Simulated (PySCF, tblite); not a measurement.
# CH9AsOSi2: geometry, infrared bands and NMR shifts

Wanted: the infrared bands and NMR shifts of CH9AsOSi2 (`CO[Si@@H]([SiH3])[AsH2]`), by calculation.

The runs use tblite 0.8.0 and PySCF 2.14.0, with density-fitted response routines of our own; the level of theory stands in each step. All values are computed, except where a source is named. Atoms count from 0, in the outputs and in this text.

### 1 Starting geometry

14 atoms, charge 0, multiplicity 1; geometry from: force field or distance geometry start.

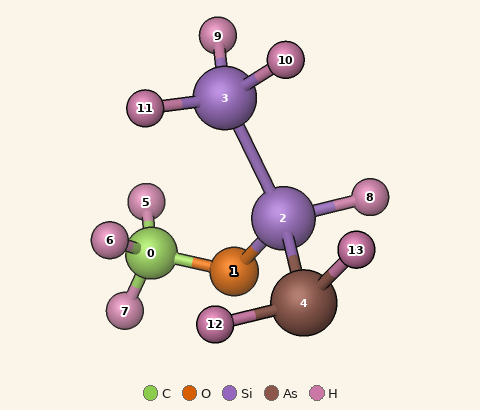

The starting geometry (carbon green, oxygen orange, silicon purple, arsenic brown, hydrogen pink), atoms numbered.

### 2 Geometry optimisation with GFN2-xTB

The job: settings as JSON, then the geometry in Å.

```
{"job": {"kind": "relax", "xc": "GFN2-xTB", "basis": "xTB"}, "charge": 0, "multiplicity": 1}
C      2.167800    -0.147100     0.000400
O      1.429000    -0.681400     1.017500
Si    -0.161900    -0.279100     1.186200
Si    -0.900800     1.492900     0.080500
As    -1.556600    -2.058300     0.595400
H      2.636500     0.821600     0.291000
H      1.645600    -0.071400    -0.969000
H      3.028000    -0.836100    -0.162200
H     -0.426500    -0.034800     2.622600
H     -0.190100     2.713900     0.491200
H     -2.308200     1.698700     0.509900
H     -0.939300     1.337900    -1.360500
H     -1.409300    -2.339400    -0.936000
H     -3.014800    -1.618000     0.890600
```

On the command line:

```console
> OMP_NUM_THREADS=1 python probes_run.py task.json out
```

The driver reads the jobs from task.json and runs them one after another.

Output:

```text
step      E/eV     max force
  0    -452.11820    2.114
  1    -452.31362    1.883
  2    -452.55812    1.249
  3    -452.74748    1.453
  4    -452.85466    0.916
  5    -452.92116    0.593
  6    -452.96030    0.526
  7    -452.97976    0.409
  8    -452.99632    0.382
  9    -453.00812    0.310
 10    -453.01483    0.204
 11    -453.02050    0.185
 12    -453.02583    0.187
 13    -453.03092    0.244
 14    -453.03621    0.211
 15    -453.04110    0.238
 16    -453.04441    0.161
 17    -453.04625    0.098
 18    -453.04770    0.102
 19    -453.04920    0.118
 20    -453.05064    0.128
 21    -453.05200    0.092
 22    -453.05347    0.102
 23    -453.05527    0.105
 24    -453.05748    0.161
 25    -453.05975    0.156
 26    -453.06155    0.118
 27    -453.06313    0.106
 28    -453.06525    0.141
 29    -453.06800    0.167
 30    -453.07092    0.171
 31    -453.07403    0.162
 32    -453.07726    0.161
 33    -453.08056    0.198
 34    -453.08401    0.217
 35    -453.08665    0.149
 36    -453.08927    0.129
 37    -453.09171    0.130
 38    -453.09442    0.180
 39    -453.09910    0.234
 40    -453.10548    0.222
 41    -453.11230    0.226
 42    -453.11398    0.430
 43    -453.12168    0.208
 44    -453.12601    0.134
 45    -453.13171    0.118
 46    -453.13488    0.171
 47    -453.13851    0.181
 48    -453.14277    0.150
 49    -453.14763    0.156
 50    -453.15209    0.173
 51    -453.15587    0.173
 52    -453.15863    0.142
 53    -453.16033    0.083
 54    -453.16159    0.100
 55    -453.16297    0.113
 56    -453.16441    0.096
 57    -453.16541    0.071
 58    -453.16622    0.088
 59    -453.16669    0.073
 60    -453.16733    0.054
 61    -453.16778    0.058
 62    -453.16826    0.052
 63    -453.16864    0.061
 64    -453.16913    0.062
 65    -453.16978    0.066
 66    -453.17058    0.071
 67    -453.17131    0.064
 68    -453.17195    0.058
 69    -453.17259    0.055
 70    -453.17320    0.064
 71    -453.17371    0.051
 72    -453.17421    0.051
 73    -453.17491    0.073
 74    -453.17614    0.096
 75    -453.17818    0.126
 76    -453.18072    0.141
 77    -453.18295    0.112
 78    -453.18421    0.073
 79    -453.18453    0.129
 80    -453.18529    0.062
 81    -453.18576    0.042
 82    -453.18638    0.038
 83    -453.18672    0.043
 84    -453.18717    0.052
 85    -453.18765    0.060
 86    -453.18820    0.045
 87    -453.18869    0.052
 88    -453.18905    0.047
 89    -453.18936    0.052
 90    -453.18974    0.058
 91    -453.19022    0.053
 92    -453.19080    0.049
 93    -453.19131    0.041
 94    -453.19133    0.062
 95    -453.19167    0.032
 96    -453.19179    0.040
 97    -453.19256    0.060
 98    -453.19319    0.066
 99    -453.19420    0.082
100    -453.19503    0.064
101    -453.19571    0.050
102    -453.19615    0.046
103    -453.19651    0.046
104    -453.19686    0.044
105    -453.19735    0.050
106    -453.19790    0.068
107    -453.19834    0.051
108    -453.19851    0.043
109    -453.19862    0.034
110    -453.19868    0.015
111    -453.19872    0.013
112    -453.19876    0.018
113    -453.19882    0.029
114    -453.19891    0.035
115    -453.19906    0.039
116    -453.19931    0.051
117    -453.19970    0.057
118    -453.20018    0.047
119    -453.20059    0.039
120    -453.20085    0.033
121    -453.20102    0.045
122    -453.20117    0.031
123    -453.20129    0.026
124    -453.20144    0.027
125    -453.20156    0.030
126    -453.20179    0.035
127    -453.20201    0.033
128    -453.20228    0.030
129    -453.20252    0.031
130    -453.20273    0.027
131    -453.20289    0.032
132    -453.20299    0.042
133    -453.20309    0.025
134    -453.20314    0.015
135    -453.20319    0.013
136    -453.20320    0.012
137    -453.20322    0.012
138    -453.20324    0.012
139    -453.20327    0.012
140    -453.20331    0.013
141    -453.20333    0.010
142    -453.20335    0.009
```

Along the way: (not every step is listed)

| step | energy from step 0 (eV) | largest force (eV/Å) |
| --- | --- | --- |
| 0 | 0.0000 | 2.1142 |
| 1 | -0.1954 | 1.8826 |
| 2 | -0.4399 | 1.2487 |
| 3 | -0.6293 | 1.4525 |
| 4 | -0.7365 | 0.9157 |
| 5 | -0.8030 | 0.5930 |
| 6 | -0.8421 | 0.5256 |
| 7 | -0.8616 | 0.4090 |
| 8 | -0.8781 | 0.3821 |
| 20 | -0.9324 | 0.1277 |
| 32 | -0.9591 | 0.1614 |
| 44 | -1.0078 | 0.1336 |
| 56 | -1.0462 | 0.0963 |
| 68 | -1.0537 | 0.0581 |
| 80 | -1.0671 | 0.0619 |
| 92 | -1.0726 | 0.0488 |
| 104 | -1.0787 | 0.0444 |
| 116 | -1.0811 | 0.0512 |
| 128 | -1.0841 | 0.0305 |
| 137 | -1.0850 | 0.0122 |
| 138 | -1.0850 | 0.0123 |
| 139 | -1.0851 | 0.0117 |
| 140 | -1.0851 | 0.0134 |
| 141 | -1.0851 | 0.0105 |
| 142 | -1.0851 | 0.0086 |

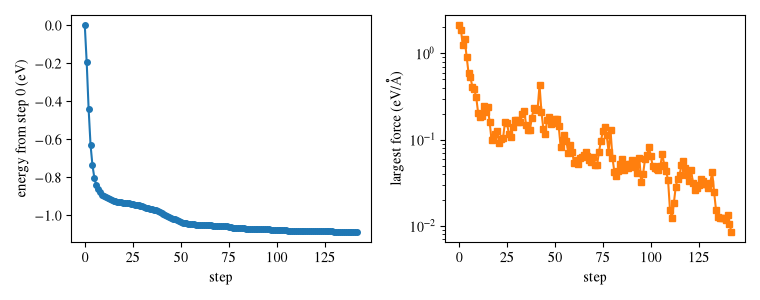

Energy and force, step by step.

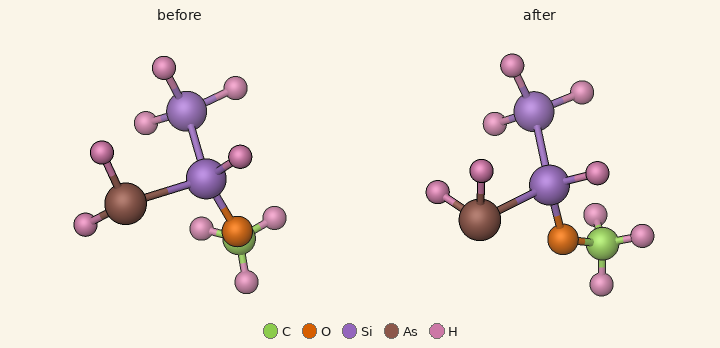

The geometry before (left) and after (right).

Distances of close pairs at the start and the end, largest changes first:

| bond | before (Å) | after (Å) | change (Å) |
| --- | --- | --- | --- |
| Si2–Si3 | 2.216 | 2.331 | +0.116 |
| As4–H12 | 1.564 | 1.504 | -0.060 |
| As4–H13 | 1.552 | 1.505 | -0.047 |
| C0–O1 | 1.366 | 1.390 | +0.024 |
| C0–H7 | 1.114 | 1.090 | -0.024 |
| C0–H5 | 1.115 | 1.093 | -0.022 |
| Si3–H11 | 1.450 | 1.471 | +0.021 |
| Si3–H10 | 1.486 | 1.467 | -0.019 |

The next job starts from the end point, and lists it.

### 3 Vibrational analysis with GFN2-xTB

The job: settings as JSON, then the geometry in Å.

```
{"job": {"kind": "ir", "xc": "GFN2-xTB", "basis": "xTB"}, "charge": 0, "multiplicity": 1}
C      2.291964    -0.136007     0.156694
O      1.146817    -0.914386     0.279444
Si    -0.284413    -0.415091     0.904569
Si    -1.027136     1.528529    -0.147257
As    -1.463670    -2.398065     0.646046
H      2.632881     0.205824     1.136931
H      2.099551     0.740236    -0.468809
H      3.073587    -0.741090    -0.302803
H     -0.059354    -0.113198     2.343312
H     -0.220025     2.720679     0.151193
H     -2.409767     1.850311     0.222373
H     -1.006340     1.413382    -1.613446
H     -2.200634    -1.880180    -0.558917
H     -2.574137    -1.861417     1.508530
```

Output:

```text
mode    cm-1     km/mol
  1      41.6      0.01
  2      74.3      1.21
  3      81.2      2.03
  4      91.5      0.50
  5     100.8      0.07
  6     108.9      0.76
  7     187.1     12.47
  8     251.4      8.32
  9     342.0      9.23
 10     426.3     23.56
 11     431.6     17.79
 12     483.8     11.24
 13     602.2    319.71
 14     638.9     69.15
 15     687.8    102.70
 16     691.3    209.86
 17     751.7    112.79
 18     789.6    392.22
 19     800.3    123.14
 20     821.8    152.53
 21    1019.5    168.13
 22    1122.2    154.61
 23    1139.1      6.19
 24    1149.8     31.70
 25    1421.5      0.11
 26    1487.1      5.43
 27    1493.2      1.83
 28    1891.8    687.59
 29    1900.8    560.56
 30    2017.3    392.96
 31    2190.6    428.66
 32    2196.3    197.12
 33    2225.1    313.53
 34    2940.2     42.98
 35    2958.9     35.94
 36    2998.8     27.06
```

The strongest bands and the atoms that carry them (share of the mass-weighted mode):

| cm⁻¹ | km/mol | atoms |
| --- | --- | --- |
| 602 | 319.7 | H8 51 %, H12 34 % |
| 691 | 209.9 | H12 54 %, H8 27 % |
| 790 | 392.2 | H10 30 %, H9 26 %, H11 25 % |
| 1892 | 687.6 | H12 86 %, H13 12 % |
| 1901 | 560.6 | H13 86 %, H12 12 % |
| 2017 | 393.0 | H8 96 % |
| 2191 | 428.7 | H11 67 %, H9 29 % |
| 2225 | 313.5 | H10 97 % |

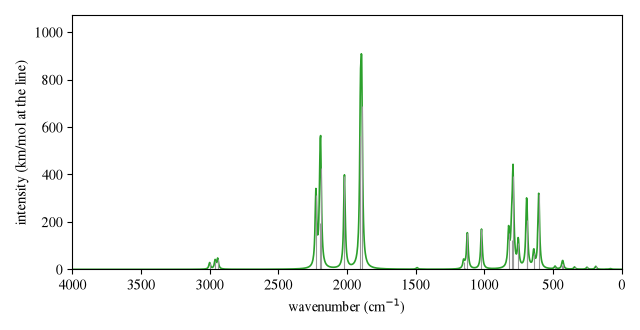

The infrared spectrum from these modes, unscaled. Lines are broadened to a width of 14 cm⁻¹ (Lorentzian).

### 4 NMR shieldings: PBE0/pcSseg-1

The job, as its differences from that of step 3:

```diff
@@ -1,2 +1,2 @@
-{"job": {"kind": "ir", "xc": "GFN2-xTB", "basis": "xTB"}, "charge": 0, "multiplicity": 1}
+{"job": {"kind": "nmr", "xc": "PBE0", "basis": "pcSseg-1"}, "charge": 0, "multiplicity": 1}
 C      2.291964    -0.136007     0.156694
```

With the program's defaults for keys left out, this is: GIAO PBE0/pcSseg-1 NMR shielding, non-relativistic, gas phase.

Output:

```text
coarse grid: 52768 points
cycle   1  E = -2932.6102339848  dE = -5.570e-01  |g| = 9.259e-01  |ddm| = 3.333e+00
cycle   2  E = -2932.4447398323  dE =  1.655e-01  |g| = 1.216e+00  |ddm| = 1.831e+00
cycle   3  E = -2932.6910033687  dE = -2.463e-01  |g| = 2.580e-01  |ddm| = 1.512e+00
cycle   4  E = -2932.7019355173  dE = -1.093e-02  |g| = 4.833e-02  |ddm| = 2.084e-01
cycle   5  E = -2932.7020952309  dE = -1.597e-04  |g| = 1.052e-02  |ddm| = 4.071e-02
cycle   6  E = -2932.7021111405  dE = -1.591e-05  |g| = 2.450e-03  |ddm| = 1.546e-02
cycle   7  E = -2932.7021129392  dE = -1.799e-06  |g| = 4.973e-04  |ddm| = 4.163e-03
final grid: 107696 points
cycle   8  E = -2932.7021938822  dE = -4.836e-08  |g| = 5.121e-04  |ddm| = 1.885e-03
cycle   9  E = -2932.7021938676  dE =  1.455e-08  |g| = 5.848e-04  |ddm| = 1.320e-03
cycle  10  E = -2932.7021939626  dE = -9.500e-08  |g| = 5.782e-05  |ddm| = 7.085e-04
cycle  11  E = -2932.7021939630  dE = -3.620e-10  |g| = 7.162e-06  |ddm| = 4.420e-05
converged SCF energy = -2932.7021939630

GIAO shielding tensors (ppm)
atom      isotropic    diamagn.    paramagn.     s11        s22        s33       span
  0 C      131.116     244.206    -113.090    103.851    104.556    184.941     81.089
  1 O      333.636     397.827     -64.190    283.903    356.501    360.505     76.602
  2 Si     339.074     880.171    -541.097    249.080    322.544    445.599    196.519
  3 Si     468.157     881.305    -413.148    451.553    469.481    483.437     31.884
  4 As    1981.920    2879.611    -897.691   1878.308   1999.332   2068.119    189.812
  5 H       28.174      28.785      -0.611     24.491     25.190     34.842     10.350
  6 H       28.245      30.400      -2.155     23.599     26.898     34.238     10.639
  7 H       27.713      28.158      -0.445     23.050     25.355     34.734     11.684
  8 H       25.758      29.368      -3.611     23.282     24.006     29.985      6.702
  9 H       27.934      29.798      -1.865     24.382     25.821     33.598      9.216
 10 H       28.483      29.645      -1.162     25.089     26.699     33.662      8.573
 11 H       28.149      30.259      -2.110     25.158     26.112     33.176      8.018
 12 H       29.777      30.375      -0.599     22.375     25.187     41.769     19.394
 13 H       30.235      29.373       0.862     23.304     24.381     43.021     19.718
```

Run time: 51 s. Hardware: 1 thread of Arm Neoverse N1, shared host; peak memory 0.83 GiB.

Shifts follow as δ = σ(reference) − σ, with reference shieldings (ppm) from runs at the same level and on the same kind of geometry: 1H TMS 31.72, 13C TMS 186.9, 29Si TMS 349.2, 17O H2O 336.1, 75As AsH3 1989. The references are single molecules in the gas phase, so shifts against H2O, NH3, PH3, H3PO4 or CFCl3 are not on the usual liquid scales and can be off by tens of ppm. Shifts against hydride references such as AlH4− lie on their own scale. Atoms listed in one row are averaged.

| atoms | environment | σ (ppm) | δ (ppm) |
| --- | --- | --- | --- |
| C0 | methyl carbon bonded to O | 131.1 | 55.8 |
| H8 | hydrogen on a silicon bonded to As, O, Si | 25.76 | 5.96 |
| H5, H6, H7 | hydrogen on a methyl carbon bonded to O | 28.04 | 3.67 |
| H9, H10, H11 | hydrogen on a silicon bonded to Si | 28.19 | 3.53 |
| H12, H13 | hydrogen on an arsenic bonded to Si | 30.01 | 1.71 |
| O1 | oxygen bonded to C, Si | 333.6 | 2.4 |
| Si2 | silicon bonded to As, O, Si, H | 339.1 | 10.1 |
| Si3 | silicon bonded to Si, 3 H | 468.2 | -119.0 |
| As4 | arsenic bonded to Si, 2 H | 1982 | 7 |

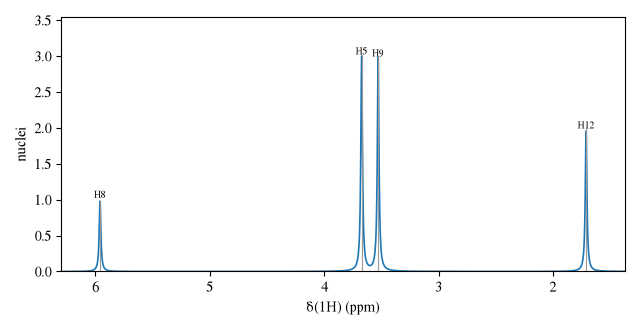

1H lines at the computed shifts, without couplings. Lines are broadened to a width of 0.02 ppm (Lorentzian).

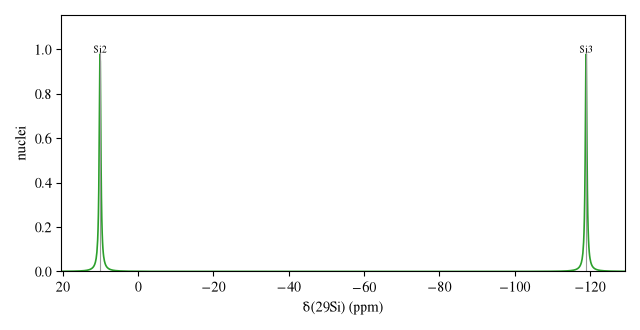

29Si lines at the computed shifts, without couplings. Lines are broadened to a width of 0.52 ppm (Lorentzian).

Charges from the same density, by scheme (e):

| atoms | Mulliken | IAO | Hirshfeld | ESP fit |
| --- | --- | --- | --- | --- |
| C0 | -0.01 | -0.20 | -0.04 | -0.19 |
| O1 | -0.63 | -0.64 | -0.23 | -0.31 |
| Si2 | 0.64 | 0.67 | 0.26 | 0.45 |
| Si3 | 0.11 | 0.23 | 0.20 | 0.02 |
| As4 | -0.32 | -0.01 | 0.06 | -0.17 |

Mulliken charges:

C0 -0.01; O1 -0.63; Si2 0.64; Si3 0.11; As4 -0.32; H5 0.10; H6 0.10; H7 0.12; H8 -0.08; H9 -0.06; H10 -0.06; H11 -0.05; H12 0.07; H13 0.06

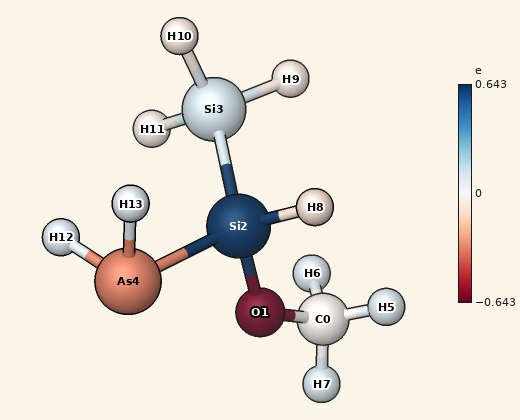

Mulliken charges, as colours on the atoms.

Mayer bond orders: C0–O1 0.91, O1–Si2 0.95, Si2–Si3 0.88, Si2–As4 0.93.

Orbitals, density, ELF and potential are computed afterwards from the orbital file.

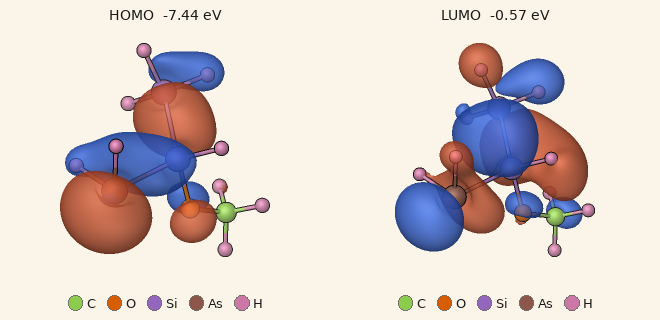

Frontier orbitals at PBE0/pcSseg-1; each surface holds 70 % of the orbital's density, blue and red mark the sign.

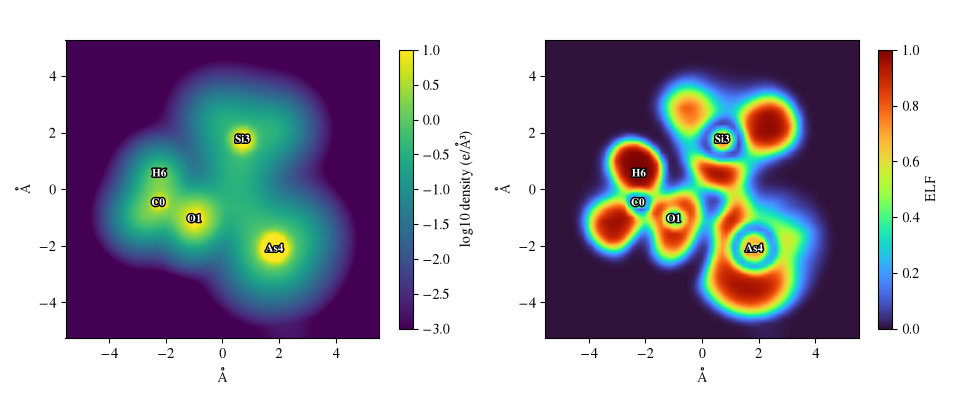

Density (left) and ELF (right) in a plane through or near 5 of the atoms.

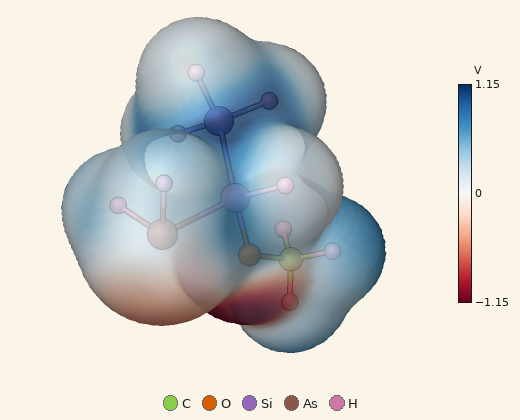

The potential that a unit positive charge feels on the 0.002 e/bohr³ surface, from -1.15 V near O1 to 1.07 V near H8.

### 5 Outcome

| quantity | value |
| --- | --- |
| strongest single infrared mode (GFN2-xTB) | 1892 cm⁻¹, 688 km/mol |
| zero-point energy (GFN2-xTB) | 55.1 kcal/mol |
| 13C shifts against TMS (PBE0/pcSseg-1) | 55.8 ppm |
| 1H shifts against TMS (PBE0/pcSseg-1, means over atoms taken as alike) | 5.96, 3.67, 3.53, 1.71 ppm |
| 17O shifts against H2O (PBE0/pcSseg-1) | 2.4 ppm |
| 29Si shifts against TMS (PBE0/pcSseg-1) | 10.1, -119.0 ppm |
| 75As shifts against AsH3 (PBE0/pcSseg-1) | 7 ppm |
| surface potential, least and greatest | -1.15 V and 1.07 V |

What this shows: Relaxing lowered the energy by 1.085 eV in 142 steps; the close pair that moved most is Si2–Si3, from 2.216 to 2.331 Å. All 36 modes are real, so the xTB geometry is a minimum. The strongest single mode, at 1892 cm⁻¹, moves mainly H12. Unscaled tight-binding wavenumbers are off by several per cent, some by more. Its intensities can rank the bands wrongly. At PBE0/pcSseg-1, counted by nearest atom on the grid, the HOMO lies on As4 38 %; Si2, Si3 about 15 % each, the LUMO on Si2 26 %; As4 16 %. Spin-orbit coupling is left out, which matters for shieldings and couplings at and beside the heavy atoms.
